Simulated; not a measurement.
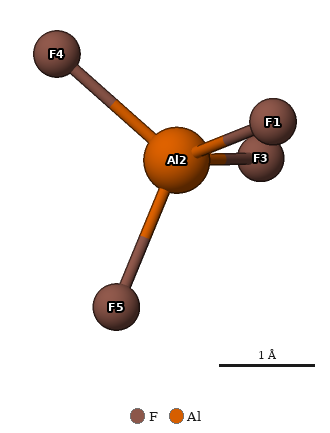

**Figure 1.** The structure as given in the input (ball-and-stick view, seen at a tilt; atoms are numbered from 1 in the order of the input). Sticks mark near contacts. Bond lengths as drawn: Al–F 1.69 Å.

Geometry relaxation, with input and output: AlF4

- system: AlF4, multiplicity 2
- method: B3LYP/def2-SVP, UKS

The geometry comes from this level: PBE0-D4/def2-TZVPD. Figures and captions count atoms from 1; the log counts them from 0 in places.

## The input
```yaml
crystal:
  periodic: [false, false, false]
  atoms:
    - {symbol: F, position_ang: [-0.101500, -0.294000, 1.660000]}
    - {symbol: Al, position_ang: [-0.000000, 0.000000, 0.000000]}
    - {symbol: F, position_ang: [-1.343000, 0.895800, -0.496200]}
    - {symbol: F, position_ang: [0.034500, -1.469900, -0.831000]}
    - {symbol: F, position_ang: [1.409900, 0.868100, -0.332800]}
basis:
  gaussian:
    orbitals: def2-SVP
magnetization:
  spin_polarized: true
  initial_magnetization: 1
hamiltonian:
  xc: {name: B3LYP}
relax: {}
```

Command:
```bash
dft run in.yaml --threads 1 --pin off --max-ram 3480MiB --events-out events.jsonl --progress --plain --runs-dir runs
```

## Output
```
The last accepted step is kept in runs//last_step.txt (removed where the run ends without a failure and the disk answers)
Functional definition: B3LYP
  name "B3LYP"
  parameter a0 = 0.2
  parameter ax = 0.72
  parameter ac = 0.81
  exchange = (1 - a0 - ax)*slater_x + ax*b88_x + a0*exact_x
  correlation = (1 - ac)*vwn_rpa_c + ac*lyp_c
706 factors; integrals over basis functions are off by at most 3.2e-4 eV
mean field evaluation 1: about -17453.8343 eV, gradient 3.4e1 eV
mean field evaluation 2: about -17444.3752 eV, gradient 6.1e1 eV
mean field evaluation 4: about -17457.3803 eV, gradient 3.3e0 eV
mean field evaluation 8: about -17457.4439 eV, gradient 9.2e-1 eV
mean field evaluation 16: about -17457.4631 eV, gradient 2.5e0 eV
mean field evaluation 32: about -17457.4193 eV, gradient 4.0e0 eV
mean field -17457.49492660 eV, -641.5511054376 hartree, gradient 4.3e-6 eV, S^2 0.754823; 6 other end points of the search recorded, 0 dependent functions left out
the calculation of the forces begins
reference -17457.49514661 eV, -641.5511135227 hartree; 25, 24 occupied and 49, 50 virtual orbitals, 706 factors
relax step   1: F+E_penalty+E_count = -17457.49492660 eV  Δ(F+E_penalty+E_count) = +0.000e0 eV  max|allowed force component| = 3.450e-1 eV/Å  Δτ_max = 0.0000 Å  (133 SCF iters, accepted)
these checks for a lower state are left out or cut short: starts, cluster_reference, orbital_swaps, neighbouring_geometries, increment
706 factors; integrals over basis functions are off by at most 3.2e-4 eV
mean field -17457.50693274 eV, -641.5515466549 hartree, gradient 8.9e-6 eV, S^2 0.754826; 0 other end points of the search recorded, 0 dependent functions left out
[... from here on the field's lines of each further geometry are left out, up to the last ...]
relax step   2: F+E_penalty+E_count = -17457.50693274 eV  Δ(F+E_penalty+E_count) = -1.201e-2 eV  max|allowed force component| = 1.942e-1 eV/Å  Δτ_max = 0.0142 Å  (40 SCF iters, accepted)
relax step   3: F+E_penalty+E_count = -17457.52094733 eV  Δ(F+E_penalty+E_count) = -1.401e-2 eV  max|allowed force component| = 8.242e-2 eV/Å  Δτ_max = 0.0478 Å  (46 SCF iters, accepted)
relax step   4: F+E_penalty+E_count = -17457.52228709 eV  Δ(F+E_penalty+E_count) = -1.340e-3 eV  max|allowed force component| = 4.559e-2 eV/Å  Δτ_max = 0.0138 Å  (40 SCF iters, accepted)
relax step   5: F+E_penalty+E_count = -17457.52255189 eV  Δ(F+E_penalty+E_count) = -2.648e-4 eV  max|allowed force component| = 9.375e-4 eV/Å  Δτ_max = 0.0063 Å  (37 SCF iters, accepted)
relax step   6: F+E_penalty+E_count = -17457.52270125 eV  Δ(F+E_penalty+E_count) = -1.494e-4 eV  max|allowed force component| = 1.172e-2 eV/Å  Δτ_max = 0.0233 Å  (61 SCF iters, accepted)
relax step   7: F+E_penalty+E_count = -17457.52273081 eV  Δ(F+E_penalty+E_count) = -2.956e-5 eV  max|allowed force component| = 1.110e-2 eV/Å  Δτ_max = 0.0020 Å  (50 SCF iters, accepted)
relax step   8: F+E_penalty+E_count = -17457.52278388 eV  Δ(F+E_penalty+E_count) = -5.307e-5 eV  max|allowed force component| = 1.617e-2 eV/Å  Δτ_max = 0.0050 Å  (53 SCF iters, accepted)
relax step   9: F+E_penalty+E_count = -17457.52333451 eV  Δ(F+E_penalty+E_count) = -5.506e-4 eV  max|allowed force component| = 5.151e-2 eV/Å  Δτ_max = 0.0274 Å  (60 SCF iters, accepted)
relax step  10: F+E_penalty+E_count = -17457.53149217 eV  Δ(F+E_penalty+E_count) = -8.158e-3 eV  max|allowed force component| = 2.100e-1 eV/Å  Δτ_max = 0.0616 Å  (66 SCF iters, accepted)
relax step  11: F+E_penalty+E_count = -17457.53847700 eV  Δ(F+E_penalty+E_count) = -6.985e-3 eV  max|allowed force component| = 2.249e-1 eV/Å  Δτ_max = 0.0190 Å  (70 SCF iters, accepted)
relax step  12: F+E_penalty+E_count = -17457.74357477 eV  Δ(F+E_penalty+E_count) = -2.051e-1 eV  max|allowed force component| = 7.704e-1 eV/Å  Δτ_max = 0.1956 Å  (66 SCF iters, accepted)
relax step  13: F+E_penalty+E_count = -17457.73811731 eV  Δ(F+E_penalty+E_count) = +5.457e-3 eV  max|allowed force component| = 1.086e0 eV/Å  Δτ_max = 0.1962 Å  (44 SCF iters, rejected (line search))
relax step  14: F+E_penalty+E_count = -17457.83551227 eV  Δ(F+E_penalty+E_count) = -9.194e-2 eV  max|allowed force component| = 5.452e-1 eV/Å  Δτ_max = 0.0956 Å  (42 SCF iters, accepted)
relax step  15: F+E_penalty+E_count = -17457.83716258 eV  Δ(F+E_penalty+E_count) = -1.650e-3 eV  max|allowed force component| = 4.741e-1 eV/Å  Δτ_max = 0.0491 Å  (39 SCF iters, accepted)
relax step  16: F+E_penalty+E_count = -17457.84404863 eV  Δ(F+E_penalty+E_count) = -6.886e-3 eV  max|allowed force component| = 1.442e-1 eV/Å  Δτ_max = 0.0308 Å  (39 SCF iters, accepted)
relax step  17: F+E_penalty+E_count = -17457.84556384 eV  Δ(F+E_penalty+E_count) = -1.515e-3 eV  max|allowed force component| = 1.948e-2 eV/Å  Δτ_max = 0.0182 Å  (39 SCF iters, accepted)
the calculation of the forces begins
reference -17457.84583138 eV, -641.5640009504 hartree; 25, 24 occupied and 49, 50 virtual orbitals, 708 factors
relax step  18: F+E_penalty+E_count = -17457.84561429 eV  Δ(F+E_penalty+E_count) = -5.046e-5 eV  max|allowed force component| = 9.346e-3 eV/Å  Δτ_max = 0.0036 Å  (32 SCF iters, accepted)
708 factors; integrals over basis functions are off by at most 3.1e-4 eV
mean field evaluation 224: about -17457.8456 eV, gradient 2.3e-3 eV
```

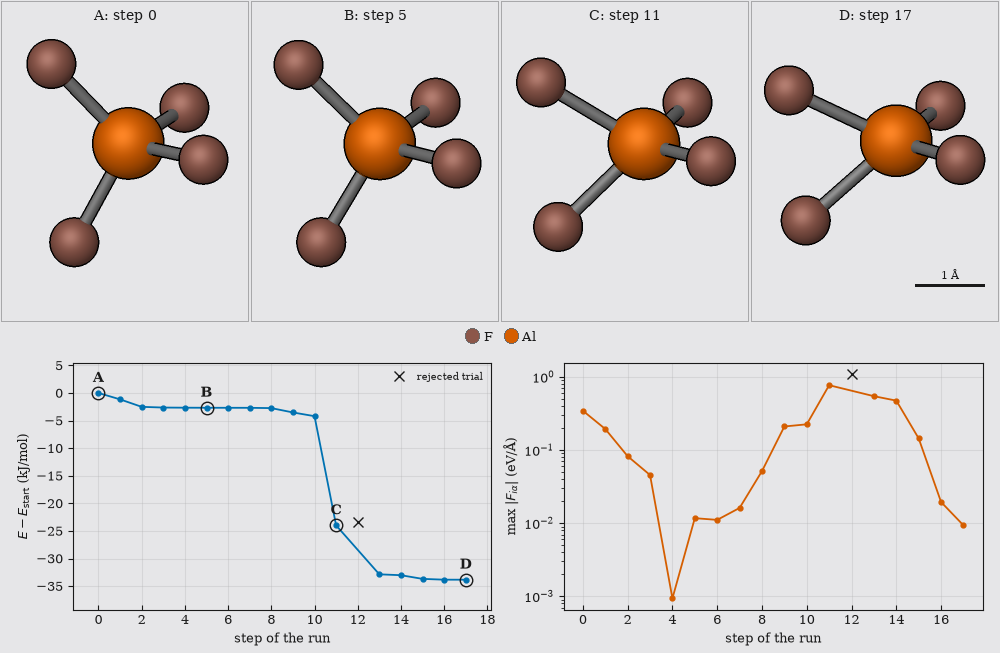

**Figure 2.** Frames of the relaxation (ball-and-stick view, seen at a tilt) above the curves, on which the letters mark them (the first geometry is step 0 here and step 1 in the log).

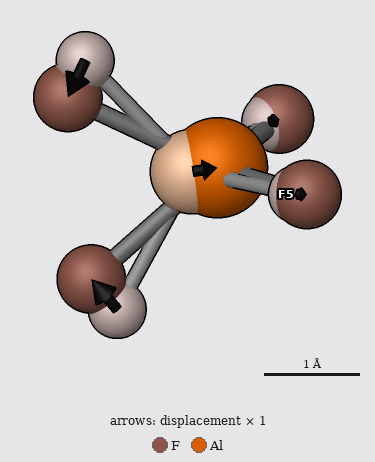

**Figure 3.** Start (faint) and end (solid) with the displacements as black arrows, at true length (ball-and-stick view, seen at a tilt). The two geometries are laid on each other by the best rigid fit. The energy falls by 33.8 kJ/mol in 17 geometry steps. Largest force component: 0.35 eV/Å at the start, 0.0093 eV/Å at the end. The line search rejected the trial step at point 12 (counted from 0) and went back. The largest moves after the best rigid fit, 0.44 Å, are those of F3 and F4. By element the largest moves are F 0.44 Å, Al 0.27 Å. Distances before and after: Al2–F3 1.689 → 1.783 Å, Al2–F5 1.689 → 1.647 Å. Among the angles that change: F3–Al2–F4 109.5° → 68.8°, F1–Al2–F5 109.5° → 121.3°, F1–Al2–F3 109.5° → 113.8°. (Atoms are counted from 1 in the order of the input.)

```
mean field -17457.84561429 eV, -641.5639929725 hartree, gradient 9.5e-6 eV, S^2 0.754053; 3 other end points of the search recorded, 0 dependent functions left out
the calculation of the forces begins
reference -17457.84583138 eV, -641.5640009504 hartree; 25, 24 occupied and 49, 50 virtual orbitals, 708 factors
Total energy: -17457.84583138 eV, -641.5640009504 hartree
Atom 0 at    -0.056404    -0.299954     1.766185 Å, force    -0.001288    -0.004800     0.002211 eV/Å
Atom 1 at     0.179191     0.077239     0.180127 Å, force     0.000041     0.009346     0.005948 eV/Å
Atom 2 at    -1.318150     0.504048    -0.687952 Å, force    -0.004089     0.001671    -0.001969 eV/Å
Atom 3 at    -0.303224    -1.214621    -0.948631 Å, force     0.001544    -0.005309    -0.002024 eV/Å
Atom 4 at     1.498487     0.933288    -0.309728 Å, force     0.003793    -0.000908    -0.004166 eV/Å
Dipole moment:    -0.114521    -0.052105    -0.116726 e Å
```

## Trajectory as extended XYZ (Å, eV, eV/Å), 18 frames, from step=1 to step=18
```
5
Properties=species:S:1:pos:R:3:forces:R:3 step=1 energy=-17457.49493
F    -0.1015   -0.2940    1.6600    0.0876  -0.1252   0.3450
Al    0.0000    0.0000    0.0000   -0.0005  -0.0006   0.0002
F    -1.3430    0.8958   -0.4962   -0.2395   0.1883  -0.2229
F     0.0345   -1.4699   -0.8310   -0.1053  -0.3394  -0.1266
F     1.4099    0.8681   -0.3328    0.2578   0.2768   0.0043
5
Properties=species:S:1:pos:R:3:forces:R:3 step=2 energy=-17457.50693
F    -0.0905   -0.3015    1.6649    0.0774  -0.0857   0.1879
Al    0.0000    0.0000    0.0000   -0.0004  -0.0003   0.0001
F    -1.3428    0.8987   -0.5101   -0.1196   0.1032  -0.1541
F     0.0229   -1.4777   -0.8287   -0.0881  -0.1942  -0.0564
F     1.4103    0.8806   -0.3262    0.1306   0.1770   0.0225
5
Properties=species:S:1:pos:R:3:forces:R:3 step=3 energy=-17457.52095
F    -0.0505   -0.3266    1.6719    0.0261   0.0022  -0.0824
Al    0.0000    0.0000    0.0000    0.0000   0.0001   0.0000
F    -1.3337    0.9032   -0.5568    0.0744  -0.0441   0.0015
F    -0.0188   -1.4966   -0.8150   -0.0234   0.0663   0.0501
F     1.4029    0.9200   -0.3001   -0.0771  -0.0246   0.0308
5
Properties=species:S:1:pos:R:3:forces:R:3 step=4 energy=-17457.52229
F    -0.0385   -0.3331    1.6695    0.0083   0.0048  -0.0456
Al    0.0000    0.0000    0.0000    0.0000   0.0001   0.0000
F    -1.3274    0.9021   -0.5690    0.0389  -0.0245   0.0075
F    -0.0310   -1.4982   -0.8088   -0.0067   0.0386   0.0251
F     1.3969    0.9291   -0.2917   -0.0406  -0.0190   0.0129
5
Properties=species:S:1:pos:R:3:forces:R:3 step=5 energy=-17457.52255
F    -0.0332   -0.3358    1.6674    0.0003   0.0000  -0.0009
Al    0.0000    0.0000    0.0000    0.0000   0.0000   0.0000
F    -1.3238    0.9011   -0.5741    0.0008  -0.0005   0.0000
F    -0.0365   -1.4979   -0.8056   -0.0003   0.0007   0.0006
F     1.3934    0.9326   -0.2877   -0.0009  -0.0003   0.0004
5
Properties=species:S:1:pos:R:3:forces:R:3 step=6 energy=-17457.52270
F    -0.0436   -0.3492    1.6677    0.0008   0.0031  -0.0117
Al    0.0139    0.0165    0.0088    0.0087   0.0117   0.0074
F    -1.3286    0.8853   -0.5782    0.0047  -0.0081   0.0014
F    -0.0461   -1.4872   -0.7998   -0.0041   0.0004  -0.0015
F     1.4043    0.9346   -0.2985   -0.0101  -0.0071   0.0044
5
Properties=species:S:1:pos:R:3:forces:R:3 step=7 energy=-17457.52273
F    -0.0428   -0.3490    1.6673   -0.0007  -0.0002  -0.0010
Al    0.0146    0.0169    0.0090    0.0111   0.0089   0.0063
F    -1.3285    0.8836   -0.5790   -0.0040  -0.0021  -0.0025
F    -0.0480   -1.4866   -0.8000   -0.0024  -0.0021  -0.0034
F     1.4046    0.9351   -0.2974   -0.0040  -0.0045   0.0006
5
Properties=species:S:1:pos:R:3:forces:R:3 step=8 energy=-17457.52278
F    -0.0419   -0.3488    1.6676   -0.0036  -0.0030   0.0059
Al    0.0165    0.0187    0.0103    0.0162   0.0081   0.0111
F    -1.3293    0.8790   -0.5808   -0.0127   0.0044  -0.0058
F    -0.0516   -1.4840   -0.8010   -0.0015  -0.0090  -0.0071
F     1.4062    0.9351   -0.2961    0.0016  -0.0005  -0.0041
5
Properties=species:S:1:pos:R:3:forces:R:3 step=9 energy=-17457.52334
F    -0.0408   -0.3486    1.6703   -0.0175  -0.0121   0.0223
Al    0.0288    0.0290    0.0191    0.0515   0.0030   0.0474
F    -1.3336    0.8535   -0.5897   -0.0419   0.0197  -0.0228
F    -0.0707   -1.4693   -0.8070   -0.0046  -0.0208  -0.0215
F     1.4162    0.9355   -0.2927    0.0125   0.0102  -0.0253
5
Properties=species:S:1:pos:R:3:forces:R:3 step=10 energy=-17457.53149
F    -0.0409   -0.3496    1.6783   -0.0528  -0.0065   0.0037
Al    0.0575    0.0514    0.0414    0.1762  -0.0105   0.2100
F    -1.3409    0.7956   -0.6097   -0.0750  -0.0172  -0.0705
F    -0.1138   -1.4351   -0.8210   -0.0530   0.0152  -0.0683
F     1.4379    0.9376   -0.2890    0.0047   0.0190  -0.0749
5
Properties=species:S:1:pos:R:3:forces:R:3 step=11 energy=-17457.53848
F    -0.0405   -0.3472    1.6882   -0.0640  -0.0061   0.0030
Al    0.0667    0.0428    0.0556    0.1441   0.0121   0.2249
F    -1.3306    0.7891   -0.6190   -0.0477  -0.0923  -0.0621
F    -0.1255   -1.4289   -0.8312   -0.0807   0.0615  -0.0784
F     1.4298    0.9442   -0.2935    0.0484   0.0248  -0.0874
5
Properties=species:S:1:pos:R:3:forces:R:3 step=12 energy=-17457.74358
F    -0.0525   -0.3508    1.7216    0.0190   0.2420  -0.3957
Al    0.1531    0.1080    0.1324   -0.0929  -0.4361   0.7704
F    -1.3405    0.6024   -0.6765    0.2802  -0.4953  -0.1006
F    -0.2567   -1.3103   -0.8788   -0.2790   0.5872  -0.1090
F     1.4964    0.9506   -0.2987    0.0726   0.1022  -0.1651
5
Properties=species:S:1:pos:R:3:forces:R:3 step=13 energy=-17457.73812 accepted=F
F    -0.0715   -0.2958    1.7888    0.0791   0.0641   0.1059
Al    0.2027    0.1241    0.2243   -0.8009  -0.6664  -1.0856
F    -1.3210    0.4245   -0.7020    0.0006   0.7912   0.4347
F    -0.3451   -1.1704   -0.9841    0.7340  -0.2560   0.4209
F     1.5348    0.9175   -0.3270   -0.0128   0.0672   0.1241
5
Properties=species:S:1:pos:R:3:forces:R:3 step=14 energy=-17457.83551
F    -0.0656   -0.3175    1.7558    0.0216   0.0175   0.0302
Al    0.1714    0.0762    0.1740    0.5452   0.2361   0.0908
F    -1.3037    0.5298   -0.6818   -0.1641  -0.1000  -0.1605
F    -0.2962   -1.2379   -0.9271   -0.1074   0.0782  -0.0877
F     1.4939    0.9493   -0.3208   -0.2953  -0.2317   0.1273
5
Properties=species:S:1:pos:R:3:forces:R:3 step=15 energy=-17457.83716
F    -0.0496   -0.3063    1.7689   -0.0169   0.0189   0.0836
Al    0.1836    0.0919    0.1904   -0.4741  -0.3140  -0.1638
F    -1.3183    0.4883   -0.7035    0.0452   0.1514   0.1342
F    -0.3136   -1.2002   -0.9462    0.1292  -0.0911   0.0443
F     1.4977    0.9264   -0.3095    0.3166   0.2347  -0.0982
5
Properties=species:S:1:pos:R:3:forces:R:3 step=16 energy=-17457.84405
F    -0.0565   -0.2935    1.7676    0.0119  -0.0228  -0.0613
Al    0.1857    0.0646    0.1762   -0.0287   0.1442   0.0911
F    -1.3192    0.5039   -0.6878    0.0336  -0.0074   0.0166
F    -0.3081   -1.2138   -0.9510    0.0070  -0.0630  -0.0358
F     1.4981    0.9387   -0.3051   -0.0238  -0.0511  -0.0106
5
Properties=species:S:1:pos:R:3:forces:R:3 step=17 energy=-17457.84556
F    -0.0544   -0.3010    1.7661   -0.0106   0.0005   0.0080
Al    0.1772    0.0802    0.1806   -0.0069  -0.0195  -0.0147
F    -1.3201    0.5043   -0.6895    0.0163  -0.0074   0.0088
F    -0.3021   -1.2149   -0.9482   -0.0038   0.0143   0.0064
F     1.4993    0.9315   -0.3090    0.0051   0.0121  -0.0085
5
Properties=species:S:1:pos:R:3:forces:R:3 step=18 energy=-17457.84561
F    -0.0564   -0.3000    1.7662   -0.0013  -0.0048   0.0022
Al    0.1792    0.0772    0.1801    0.0000   0.0093   0.0059
F    -1.3181    0.5040   -0.6880   -0.0041   0.0017  -0.0020
F    -0.3032   -1.2146   -0.9486    0.0015  -0.0053  -0.0020
F     1.4985    0.9333   -0.3097    0.0038  -0.0009  -0.0042
```

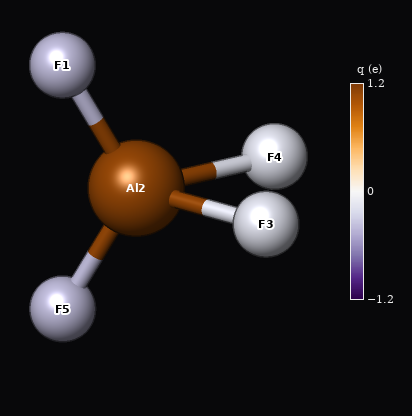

**Figure 4.** Mulliken charges, as the colour of each atom (ball-and-stick view, seen at a tilt; atoms are numbered from 1 in the order of the input). By element: F −0.39 to −0.17 and Al +1.10 e.

## Results in brief

| quantity | value |
| --- | --- |
| outcome | converged |
| total energy | −641.564001 hartree |
| basis functions | 74 |
| largest force | 0.011 eV/Å |
| ⟨S²⟩ | 0.754 |
| SCF solution under orbital rotations | stable |
| dipole moment | 0.82 D |
| hardware | 1 thread of Arm Neoverse V2, 24 GiB of memory available, shared host |
| wall time | 70 s |
| peak memory | 0.2 GiB |
